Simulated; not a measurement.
# CrI3: magnetic states, part 2 of 3

The task, for CrI3: compare magnetic states; the runs are relaxing cell and atoms, phonons and single point.

DFT PBE+U+D3(BJ), scalar-relativistic, plane waves, PAW. The steps go on from the part before.

## (3) Phonons

It takes the final geometry of step 2.

Input file input.yaml:

```yaml
crystal:
  lattice:
    - [3.4332334296, 1.9821782448, 6.5188641737]
    - [-3.4332334296, 1.9821782448, 6.5188641737]
    - [0.0, -3.9643564896, 6.5188641737]
  atoms:
    - { symbol: Cr, position: [0.3338822721, 0.3338822721, 0.3338822721], spin: 3.0 }
    - { symbol: Cr, position: [0.6661177279, 0.6661177279, 0.6661177279], spin: 3.0 }
    - { symbol: I, position: [0.7330441911, 0.4291697872, 0.0785794362] }
    - { symbol: I, position: [0.0785794362, 0.7330441911, 0.4291697872] }
    - { symbol: I, position: [0.4291697872, 0.0785794362, 0.7330441911] }
    - { symbol: I, position: [0.2669558089, 0.5708302128, 0.9214205638] }
    - { symbol: I, position: [0.9214205638, 0.2669558089, 0.5708302128] }
    - { symbol: I, position: [0.5708302128, 0.9214205638, 0.2669558089] }
magnetization:
  spin_polarized: true
  initial_magnetization: 6
  spin_locking: { lock_magnetization: hard }
scf:
  occupations: { method: fixed }
output:
  populations: true
hamiltonian:
  dispersion: d3bj
  hubbard: { sites: [{ species: Cr, l: d, u_eff: 2.0 }] }
  xc: pbe
phonons:
  method: dfpt
  dielectric: true
  rigid_motions: translations
  eigenvectors: true
kpoints:
  mp_grid: { grid: [5, 5, 5] }
```

Command:

```sh
$ dft run input.yaml --threads 4 --pin off --max-ram 10240MiB --backend cpu --events-out ev --progress --plain --runs-dir out
```

Standard output:

```text
Warning: RAYON_NUM_THREADS=4 ignored (pool sized by the plan → 4); use --threads N
Cr: projections on atomic orbitals take those of the free atom [Ne] 3s2 3p6 3d5 4s1, of charge +0.00 (hamiltonian.pseudopotentials.projection_atoms); the dataset's partial waves leave at most 7.0e-7 of an orbital's norm unspanned inside its sphere
I: projections on atomic orbitals take those of the free atom [Kr] 4d10 5s2 5p5, of charge +0.00 (hamiltonian.pseudopotentials.projection_atoms); the dataset's partial waves leave at most 9.4e-6 of an orbital's norm unspanned inside its sphere
[... 9 set-up lines as earlier in the session ...]
Crystal: 8 atoms, lattice volume = 266.176 Å³
Basis set: ecut = 420 eV, 5229 PW (Γ), exchange–correlation on 108×108×108 points (8 copies of the dense FFT grid, shifted against one another)
Bands: 82, of which v1, the nominal top of the filled ones, is band 65 counted from 1 (64 counted from 0)
[... 1 set-up line as earlier in the session ...]
Space group: R-3 (ITA 148), of the structure as read, at distance tolerance 6.4e-5 Å
Magnetic group: BNS 148.17 (UNI 1247), of the structure as read, at distance tolerance 6.4e-5 Å
k-points: 23 of 125
[... 5 set-up lines as earlier in the session ...]
Initial density: superposition of atomic densities (chi_scale 0.1, normalization cell, long waves kept (reshape's long-wave potential 0.07 eV rms))
Starting moments: Σ|m| = 6 μB on 2 of 8 sites
[... 2 set-up lines as earlier in the session ...]
SCF 1 converged in 11 iterations: F = -51836.942425 eV  dr2 = 5.92e-8
a single point of the input's cell can leave the moments in the input for a lower state (scf.lower_state_search): this run first made a single point of its cell. This run's own SCFs start from the density of the state that the single point found, with the moments in the input. The single point stayed on the moments in the input.
k-points: 63 of 125 (irreducible under 1 space group operation, time reversal used)
Initial density: read from a saved state, or passed on in memory by an earlier SCF of this step, an earlier step, the calling program or the single point that the run made first
Starting moments: Σ|m| = 6 μB on 2 of 8 sites; this step starts from the density that it was given
iter 1 solved again at ethr=6.18e-7 eV; its pass at ethr=3.10e-3 eV (dr2=8.03e-4 eV) is discarded
SCF iter   1: F=—  HF=-51836.942507 eV  |F-HF|=—  |Δ(HF+E_count)|=         —  Δρ=3.21e-6 (↑3.21e-6 ↓1.75e-6)  dr2=7.52e-8  dr2_m=5.14e-9  M=6.000 μB ∫|m|=8.071 μB  β_m=0.30  ethr=6.18e-7  ⟨swp⟩=3.1  Hψ=57456  notcnv=0  defer=1484
eigensolver tolerance schedule: the retry pair's looser diagonalisation over-reported the residual by 10676.07 of it (diagonalisation noise at an unbounded share of the residual, at the tolerance the schedule requests for it); recorded, not acted on — ethr = c·dr2/N_el stays at c = 1.0e-1
preconditioner: auto → Resta (q_TF=auto, 2.421 Å⁻¹)  ε∞=4.3  [insulator: Δε(μ)=0.917 eV  Ē_g=9.189 eV  n_scr=58 (ndim 8)  ℏωp=16.7 eV  f_vac=0.076  ε∞_Penn≈4.3]
spin=Collinear: Resta preconditioning applied to the charge; magnetization (m = ρ↑ − ρ↓) channel mixes plain (no charge-response kernel on spin).
SCF iter   2: F=—  HF=-51836.942425 eV  |F-HF|=—  |Δ(HF+E_count)|=   8.20e-5  Δρ=1.53e-6 (↑1.39e-6 ↓1.53e-6)  dr2=2.02e-8  dr2_m=2.33e-10  M=6.000 μB ∫|m|=8.071 μB  β_m=0.31  ethr=5.78e-11  ⟨swp⟩=3.2  Hψ=19982  notcnv=0  defer=1407
SCF iter   3: F=—  HF=-51836.942425 eV  |F-HF|=—  |Δ(HF+E_count)|=   9.44e-9  Δρ=9.69e-7 (↑9.58e-7 ↓9.69e-7)  dr2=9.55e-9  dr2_m=6.90e-10  M=6.000 μB ∫|m|=8.071 μB  β_m=0.46  ethr=1.56e-11  ⟨swp⟩=1.7  Hψ=10307  notcnv=0  defer=1407
SCF iter   4: F=—  HF=-51836.942425 eV  |F-HF|=—  |Δ(HF+E_count)|=   2.18e-8  Δρ=6.47e-7 (↑6.47e-7 ↓3.66e-7)  dr2=2.65e-9  dr2_m=3.04e-10  M=6.000 μB ∫|m|=8.071 μB  β_m=0.73  ethr=7.35e-12  ⟨swp⟩=2.0  Hψ=17010  notcnv=0  defer=1407
SCF iter   5: F=—  HF=-51836.942425 eV  |F-HF|=—  |Δ(HF+E_count)|=   4.83e-9  Δρ=1.16e-7 (↑1.16e-7 ↓1.07e-7)  dr2=1.48e-10  dr2_m=2.86e-12  M=6.000 μB ∫|m|=8.070 μB  β_m=0.70  ethr=2.04e-12  ⟨swp⟩=3.0  Hψ=17232  notcnv=0  defer=1407
SCF iter   6: F=-51836.942425 eV  HF=-51836.942425 eV  |F-HF|=5.09e-11  |Δ(HF+E_count)|=  3.64e-11  Δρ=4.28e-8 (↑4.28e-8 ↓4.27e-8)  dr2=1.55e-11  dr2_m=5.57e-13  M=6.000 μB ∫|m|=8.070 μB  ethr=1.00e-12  ⟨swp⟩=18.6  Hψ=74448  notcnv=0
SCF 2 converged in 6 iterations: F = -51836.942425 eV  dr2 = 1.55e-11
NSCF: frozen V_eff on 13 k-points
NSCF: frozen V_eff on 13 k-points
DFPT response loops at Γ: preconditioner auto → Resta (q_TF=auto, 2.421 Å⁻¹)  ε∞=8.1 (no band partly filled); β = 1.00, the filter's whole step (`scf.mixing.beta` (0.30) is not read by the response loops at its default; to damp them type it under 1.00, their step now; it binds the ground state too); Broyden in place of MSR1
── the response to a field inside a basis, on 8×8×8 k-points: an SCF that follows is theirs, and a resumed run solves both again ──
Bands: 69, of which v1, the nominal top of the filled ones, is band 65 counted from 1 (64 counted from 0)
k-points: 88 of 512
Initial density: handed on by an earlier stage of this run
Initial wavefunctions: pseudopotential atomic-orbital guess (no wavefunctions were taken with the density)
Eigensolver: Dense (176 Hₖ)
SCF iter   1: F=—  HF=-51836.666083 eV  |F-HF|=—  |Δ(HF+E_count)|=         —  Δρ=1.32e-4 (↑1.32e-4 ↓1.25e-4)  dr2=6.26e-5  dr2_m=1.02e-5  M=6.000 μB ∫|m|=8.069 μB  β_m=0.30  ethr=1.00e-1
preconditioner: auto → Resta (q_TF=auto, 2.421 Å⁻¹)  ε∞=11.3  [insulator: Δε(μ)=0.904 eV  Ē_g=5.209 eV  n_scr=58 (ndim 8)  ℏωp=16.7 eV  f_vac=0.076  ε∞_Penn≈11.3]
spin=Collinear: Resta preconditioning applied to the charge; magnetization (m = ρ↑ − ρ↓) channel mixes plain (no charge-response kernel on spin).
SCF iter   2: F=—  HF=-51836.666086 eV  |F-HF|=—  |Δ(HF+E_count)|=   3.14e-6  Δρ=9.41e-5 (↑9.41e-5 ↓8.91e-5)  dr2=3.94e-5  dr2_m=5.38e-6  M=6.000 μB ∫|m|=8.069 μB  β_m=0.57  ethr=4.81e-8
SCF iter   3: F=—  HF=-51836.666105 eV  |F-HF|=—  |Δ(HF+E_count)|=   1.94e-5  Δρ=7.89e-5 (↑7.89e-5 ↓3.66e-5)  dr2=3.92e-5  dr2_m=1.63e-6  M=6.000 μB ∫|m|=8.068 μB  β_m=0.49  ethr=3.03e-8
SCF iter   4: F=—  HF=-51836.666102 eV  |F-HF|=—  |Δ(HF+E_count)|=   2.88e-6  Δρ=1.45e-5 (↑1.42e-5 ↓1.45e-5)  dr2=3.11e-6  dr2_m=3.22e-8  M=6.000 μB ∫|m|=8.069 μB  β_m=0.71  ethr=3.01e-8
SCF iter   5: F=—  HF=-51836.666103 eV  |F-HF|=—  |Δ(HF+E_count)|=   6.91e-7  Δρ=4.06e-6 (↑4.06e-6 ↓3.61e-6)  dr2=2.63e-7  dr2_m=2.22e-9  M=6.000 μB ∫|m|=8.069 μB  β_m=0.85  ethr=2.39e-9
SCF iter   6: F=-51836.666103 eV  HF=-51836.666103 eV  |F-HF|=2.87e-8  |Δ(HF+E_count)|=   2.35e-7  Δρ=1.47e-6 (↑1.47e-6 ↓1.06e-6)  dr2=2.27e-8  dr2_m=2.90e-10  M=6.000 μB ∫|m|=8.069 μB  ethr=2.03e-10
SCF 1 converged in 6 iterations: F = -51836.666103 eV  dr2 = 2.27e-8
DFPT response loops at Γ: preconditioner auto → Resta (q_TF=auto, 2.421 Å⁻¹)  ε∞=8.2 (no band partly filled); β = 1.00, the filter's whole step (`scf.mixing.beta` (0.30) is not read by the response loops at its default; to damp them type it under 1.00, their step now; it binds the ground state too); Broyden in place of MSR1
WARN: field response: ε∞ stands inside a basis, on 8×8×8 points; the force constants stand on the 5×5×5 k-mesh, whose period is 13.68 times the interband length at k = (0.2000, 0.2000, -0.2000) (spin ↑), direct gap 1.260 eV, under 14: take them and everything formed from them as unconverged, and compare with a denser kpoints.mp_grid
SCF converged after 6 iterations
Stability checked in part: among states of this total moment the steps that led to this state did not find it unstable. No probe was made; neither looks for a lower state of another moment (fixed_total_moment; see scf.lower_state_search)
Magnetization: 6.0000 μB (68.0000 up, 62.0000 down)
Absolute magnetization: 8.0729 μB (∫|ρ↑−ρ↓|, with the PAW one-centre terms)
Spin contamination: 0.4538 ħ² per cell (⟨S²⟩ above its minimum at these occupations)
Per-site moments (μB) at R_I (Å): [(3.192383577892808, 1.1278385342090496), (3.1923835778928087, 1.12783853420905), (-0.11073937414556066, 1.12783853420905), (-0.1107393741455607, 1.12783853420905), (-0.11073937414556112, 1.12783853420905), (-0.11073937414556038, 1.1278385342090502), (-0.11073937414556038, 1.1278385342090496), (-0.11073937414556076, 1.1278385342090502)]
Free energy (F): -51836.942425 eV
Harris-Foulkes:  -51836.942425 eV  (|F-HF|=5.09e-11)
Internal energy: -51836.942425 eV  (E = F + TS)
E sigma→0 (E₀):  -51836.942425 eV
Fermi energy:    6.769688 (↑ 6.769688, ↓ 6.643588) eV
--- Per-component energies (eV) ---
  E_band       = -2811.210484
  E_kinetic    = 1813.836549
  E_local      = -16473.243724  (includes V_loc(G=0)·N_el)
  E_nonlocal   = -379.601846
  E_hartree    = 8169.315204
  E_xc         = -1043.695996
  E_vxc        = -1122.317645  (∫ρ·V_xc dr)
  E_hubbard    = 2.131084  (on-site DFT+U / exact-exchange correction)
  E_vhub       = -5.296446  (the Hubbard potential's part of the band-sum identity)
  E_paw        = -31292.267531  (= ΣΔE_a)
  E_vpaw       = -2983.218410  (= ΣTr[D̂ρ^β])
  E_aug_tail   = 0.000566  (compensation charges beyond the density's cutoff)
  E_ewald      = -12630.467749
  E_disp       = -2.948983  (pairwise vdW)
  E_smearing   = -0.000000  (= −TS)
  E_closure    = -0.000000  (closes the sum)
  Σ components = -51836.942425   (vs F -51836.942425, Δ=0.00e0)
--- Band table (eV; the first three rows and the last of 126) ---
  k-point 0 ↑: bands = ["-66.0021", "-66.0020", "-37.6541", "-37.6509", "-37.6509", "-37.6373", "-37.6373", "-37.6319", "-37.6285", "-37.6275", "-37.6274", "-37.6274", "-37.6259", "-37.6259", "-37.5333", "-37.5333", "-37.5324", "-37.5323", "-37.5320", "-37.5320", "-37.5187", "-37.5182", "-37.5182", "-37.5175", "-37.5168", "-37.5168", "-37.5055", "-37.5045", "-37.5045", "-37.4949", "-37.4949", "-37.4927", "-37.3388", "-37.3342", "-37.3342", "-37.3317", "-37.3270", "-37.3270", "-6.1480", "-5.1347", "-4.9698", "-4.9698", "-4.9093", "-4.9093", "2.1199", "2.2902", "2.9858", "2.9858", "2.9972", "2.9972", "3.5937", "3.9247", "4.0064", "4.0064", "4.4010", "4.4010", "4.6360", "4.8228", "4.8228", "4.8764", "5.2869", "5.3088", "5.3088", "6.3109", "6.3109", "6.7559", "6.7697", "6.7697", "7.9684", "7.9684", "8.2159", "8.2159", "11.6263", "11.8276", "12.1959", "13.2224", "13.2501", "13.2501", "13.3584", "13.3584", "14.7171", "14.9661"]
  k-point 1 ↑: bands = ["-66.0021", "-66.0020", "-37.6545", "-37.6505", "-37.6502", "-37.6379", "-37.6378", "-37.6318", "-37.6282", "-37.6275", "-37.6274", "-37.6273", "-37.6259", "-37.6259", "-37.5333", "-37.5331", "-37.5325", "-37.5324", "-37.5320", "-37.5318", "-37.5185", "-37.5185", "-37.5183", "-37.5174", "-37.5168", "-37.5168", "-37.5067", "-37.5041", "-37.5031", "-37.4954", "-37.4951", "-37.4925", "-37.3384", "-37.3345", "-37.3338", "-37.3323", "-37.3274", "-37.3264", "-6.0529", "-5.1150", "-5.0884", "-5.0004", "-4.9336", "-4.9063", "2.1935", "2.2737", "2.8969", "2.9564", "2.9841", "3.2957", "3.7142", "3.9199", "3.9930", "4.1268", "4.3808", "4.5071", "4.5528", "4.6060", "4.8705", "5.1830", "5.2844", "5.3762", "5.4328", "6.1865", "6.1983", "6.2833", "6.6364", "6.7237", "7.8698", "7.9723", "8.1103", "8.2110", "11.7991", "12.1336", "12.6273", "12.8003", "13.0854", "13.1646", "13.8961", "14.0106", "14.2859", "14.4383"]
  k-point 2 ↑: bands = ["-66.0021", "-66.0020", "-37.6549", "-37.6497", "-37.6493", "-37.6391", "-37.6388", "-37.6314", "-37.6279", "-37.6275", "-37.6274", "-37.6268", "-37.6262", "-37.6261", "-37.5332", "-37.5328", "-37.5328", "-37.5324", "-37.5320", "-37.5317", "-37.5189", "-37.5186", "-37.5180", "-37.5172", "-37.5169", "-37.5169", "-37.5074", "-37.5032", "-37.5019", "-37.4961", "-37.4955", "-37.4924", "-37.3373", "-37.3357", "-37.3331", "-37.3330", "-37.3281", "-37.3257", "-5.8041", "-5.3902", "-5.0387", "-5.0263", "-4.9834", "-4.9448", "2.1054", "2.5766", "2.9063", "3.0689", "3.1942", "3.4194", "3.7103", "3.8771", "3.8957", "4.0699", "4.3071", "4.3612", "4.5740", "4.8988", "4.9530", "5.1394", "5.3853", "5.4838", "5.6794", "5.8286", "5.9158", "6.1589", "6.5613", "6.5874", "7.8101", "8.0006", "8.0049", "8.1480", "11.3764", "12.2355", "12.4563", "13.1234", "13.2500", "13.5634", "13.5815", "13.8334", "13.9471", "14.0391"]
  k-point 62 ↓: bands = ["-62.6939", "-62.6938", "-37.6659", "-37.6655", "-37.6651", "-37.6648", "-37.6641", "-37.6636", "-37.6620", "-37.6620", "-37.6619", "-37.6609", "-37.6607", "-37.6607", "-37.5504", "-37.5504", "-37.5503", "-37.5502", "-37.5501", "-37.5497", "-37.5350", "-37.5347", "-37.5345", "-37.5344", "-37.5342", "-37.5341", "-37.5049", "-37.5048", "-37.5043", "-37.5039", "-37.5037", "-37.5037", "-34.1042", "-34.1031", "-34.0862", "-34.0850", "-34.0824", "-34.0811", "-5.7797", "-5.5060", "-5.2638", "-5.1699", "-5.0226", "-4.9862", "2.4871", "3.0395", "3.1601", "3.7169", "3.7603", "3.8166", "4.2415", "4.4717", "4.7976", "4.8654", "4.9407", "5.2235", "5.5024", "5.5798", "5.6792", "5.9171", "6.0550", "6.2867", "9.3228", "9.4598", "9.5749", "9.6015", "9.7204", "9.8323", "9.9173", "9.9910", "10.0619", "10.0871", "11.7567", "12.7416", "12.9058", "13.5477", "13.7599", "13.8461", "14.1452", "14.3469", "14.3845", "14.4672"]
Occupation matrices written to <dir>
--- Phonons (Γ-DFPT): 5 representative perturbations + reference, on 63 of 125 k-points (Σ response iterations 52) ---
  k mesh reduced under 1 symmetry operation, with k and −k counted as one. Each operation leaves every solved perturbation unchanged. A smaller set is not considered because the run has a Hubbard term
  ASR residual: 2.763e-4 → 0.000e0 eV/Å²; symmetrization residual: 4.636e-5 eV/Å²
  pairwise dispersion correction: d3bj (s6 = 1.0, s8 = 0.7875, a1 = 0.4289, a2_bohr = 4.4407), with the weights of each atom's references fixed at the reference crystal's, and the forces and stress that the weights' published response gives there kept as a pressure on the atom's counted neighbours (hamiltonian.dispersion)
  ASR residual per site (eV/Å²): 2.83e-5 2.83e-5 2.76e-4 2.38e-4 2.46e-4 2.76e-4 2.38e-4 2.46e-4
  Γ frequencies (cm⁻¹): 0.00 0.00 0.00 52.40 52.40 63.59 77.09 81.25 81.25 85.41 98.91 98.91 101.11 101.11 108.38 108.38 120.78 122.26 210.44 219.68 219.68 231.10 231.10 248.24
  ε∞ (high-frequency dielectric tensor):
        8.425093    -0.000000    -0.000000
        0.000000     8.425093    -0.000000
       -0.000000    -0.000000     6.939531
  ε⁰ (static dielectric tensor: ions relaxed, cell fixed):
        9.343398    -0.000000    -0.000000
        0.000000     9.343398    -0.000000
       -0.000000    -0.000000     7.095387
  ε⁰ − ε∞ (ionic part):
        0.918306     0.000000    -0.000000
        0.000000     0.918306    -0.000000
       -0.000000    -0.000000     0.155856
  softest optical mode at Γ: 52.40 cm⁻¹; the repairs (sum rule, projections) moved no ω² at Γ by more than (2.56 cm⁻¹)²
  Born effective charges Z* (e; rows j = field, columns β = displacement):
    site 0:
         2.22090    0.02493   -0.00000
        -0.02493    2.22090   -0.00000
        -0.00000   -0.00000    0.90465
    site 1:
         2.22090    0.02493   -0.00000
        -0.02493    2.22090   -0.00000
        -0.00000   -0.00000    0.90465
    site 2:
        -0.29946   -0.04302   -0.35981
        -0.02640   -1.18114   -0.10021
        -0.24976   -0.15107   -0.30155
    site 3:
        -0.99078   -0.37273    0.26669
        -0.35611   -0.48982   -0.26150
         0.25571   -0.14076   -0.30155
    site 4:
        -0.93066    0.39082    0.09312
         0.40744   -0.54994    0.36171
        -0.00595    0.29184   -0.30155
    site 5:
        -0.29946   -0.04302   -0.35981
        -0.02640   -1.18114   -0.10021
        -0.24976   -0.15107   -0.30155
    site 6:
        -0.99078   -0.37273    0.26669
        -0.35611   -0.48982   -0.26150
         0.25571   -0.14076   -0.30155
    site 7:
        -0.93066    0.39082    0.09312
         0.40744   -0.54994    0.36171
        -0.00595    0.29184   -0.30155
  Z* charge neutrality: 1.428e-2 e pre-enforcement
  solved inside a basis spanned on kpoints, on 8×8×8 k-points, taken by the longest dipole's decay: ε∞ is read to err by 3.1e-2, Z* by 1.1e-1 e (field_mesh: kpoints solves on kpoints); Z* is corrected for what the basis lacks
  optical modes at Γ without the LO–TO term, one row a degenerate level:
      ω (cm⁻¹)  modes    IR ((D/Å)²/amu)
         52.40      2             0.0000
         63.59      1             0.0142
         77.09      1             0.0000
         81.25      2             0.0213
         85.41      1             0.0000
         98.91      2             0.0000
        101.11      2             0.0000
        108.38      2             0.1279
        120.78      1             0.0241
        122.26      1             0.0000
        210.44      1             0.0000
        219.68      2            10.3804
        231.10      2             0.0000
        248.24      1             0.8801
  optical modes at Γ + LO–TO along q̂ = [1.0000, 0.0000, 0.0000]:
      ω (cm⁻¹)  modes    IR ((D/Å)²/amu)
         52.40      2             0.0000
         63.59      1             0.0142
         77.09      1             0.0000
         81.25      1             0.0107
         81.31      1             0.0083
         85.41      1             0.0000
         98.91      2             0.0000
        101.11      2             0.0000
        108.38      1             0.0640
        108.63      1             0.0498
        120.78      1             0.0241
        122.26      1             0.0000
        210.44      1             0.0000
        219.68      1             5.1902
        230.66      1             5.2067
        231.10      2             0.0000
        248.24      1             0.8801
  optical modes at Γ + LO–TO along q̂ = [0.0000, 1.0000, 0.0000]:
      ω (cm⁻¹)  modes    IR ((D/Å)²/amu)
         52.40      2             0.0000
         63.59      1             0.0142
         77.09      1             0.0000
         81.25      1             0.0107
         81.31      1             0.0083
         85.41      1             0.0000
         98.91      2             0.0000
        101.11      2             0.0000
        108.38      1             0.0640
        108.63      1             0.0498
        120.78      1             0.0241
        122.26      1             0.0000
        210.44      1             0.0000
        219.68      1             5.1902
        230.66      1             5.2067
        231.10      2             0.0000
        248.24      1             0.8801
  optical modes at Γ + LO–TO along q̂ = [0.0000, 0.0000, 1.0000]:
      ω (cm⁻¹)  modes    IR ((D/Å)²/amu)
         52.40      2             0.0000
         63.72      1             0.0137
         77.09      1             0.0000
         81.25      2             0.0213
         85.41      1             0.0000
         98.91      2             0.0000
        101.11      2             0.0000
        108.38      2             0.1279
        120.89      1             0.0231
        122.26      1             0.0000
        210.44      1             0.0000
        219.68      2            10.3804
        231.10      2             0.0000
        250.28      1             0.8816
--- Löwdin populations: 8 sites ---
  site symbol       q [e]    m [muB]
     0     Cr     13.3469     3.4679
     1     Cr     13.3469     3.4679
     2      I     17.1435    -0.1725
     3      I     17.1435    -0.1725
     4      I     17.1435    -0.1725
     5      I     17.1435    -0.1725
     6      I     17.1435    -0.1725
     7      I     17.1435    -0.1725
  spilling = 0.003425 (of n_electrons = 130.000000)
```

Wall time 21 min (4 threads of Intel Xeon 6975P-C (Granite Rapids), shared host); peak memory 8.5 GiB.

Optical levels at the zone centre, without the three acoustic modes and without the macroscopic field of LO modes (i: imaginary):

| cm⁻¹ | THz | modes | IR intensity ((D/Å)²/amu) |
| --- | --- | --- | --- |
| 52 | 1.57 | 2 | 0.00 |
| 64 | 1.91 | 1 | 0.01 |
| 77 | 2.31 | 1 | 0.00 |
| 81 | 2.44 | 2 | 0.02 |
| 85 | 2.56 | 1 | 0.00 |
| 99 | 2.97 | 2 | 0.00 |
| 101 | 3.03 | 2 | 0.00 |
| 108 | 3.25 | 2 | 0.13 |
| 121 | 3.62 | 1 | 0.02 |
| 122 | 3.67 | 1 | 0.00 |
| 210 | 6.31 | 1 | 0.00 |
| 220 | 6.59 | 2 | 10.38 |
| 231 | 6.93 | 2 | 0.00 |
| 248 | 7.44 | 1 | 0.88 |

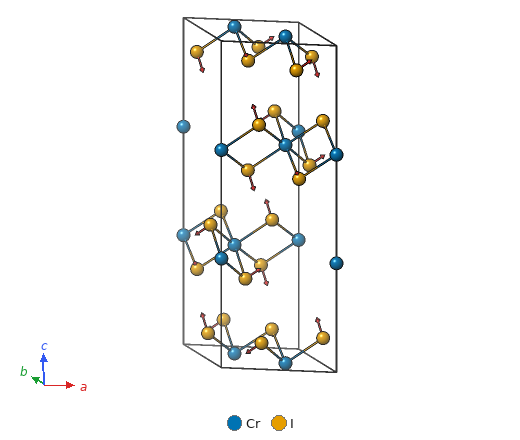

Displacements in the lowest optical mode (52 cm⁻¹), as red arrows in proportion to each atom's move. It is one member of a degenerate level, so its direction within the level is arbitrary.

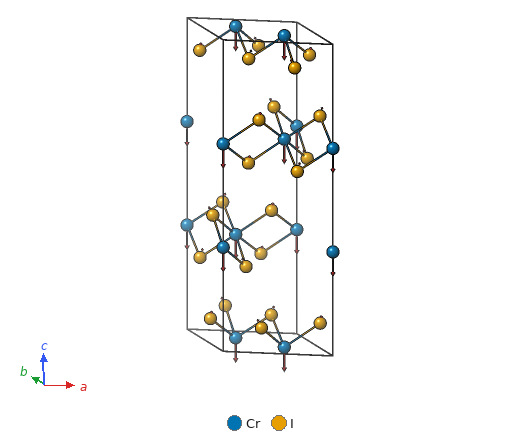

Displacements in the highest mode (248 cm⁻¹), as red arrows in proportion to each atom's move.

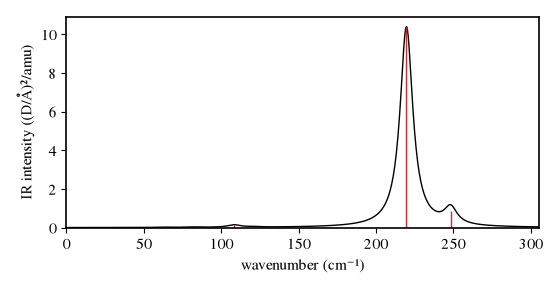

Infrared lines of the transverse modes: the levels as red sticks, and their sum with Lorentzian lines 10 cm⁻¹ wide (a width chosen for the drawing).

Born effective charges (e), diagonal parts, one row a distinct site:

| atom | Z*xx | Z*yy | Z*zz | mean |
| --- | --- | --- | --- | --- |
| Cr1 | 2.22 | 2.22 | 0.90 | 1.78 |
| I3 | -0.30 | -1.18 | -0.30 | -0.59 |

Each polar mode adds Δε = (4.92064×10⁷/V)·S/ν² along x (S its oscillator strength in e²/amu, ν in cm⁻¹, V = 266.18 Å³):

| ν (cm⁻¹) | S_xx | Δε |
| --- | --- | --- |
| 81.2 | 0.0005 | 0.01 |
| 108.4 | 0.0028 | 0.04 |
| 219.7 | 0.2250 | 0.86 |

The sum is 0.92; with ε∞,xx = 8.43 that makes 9.34, and the run's static tensor has 9.34.

[end of part 2 of 3]
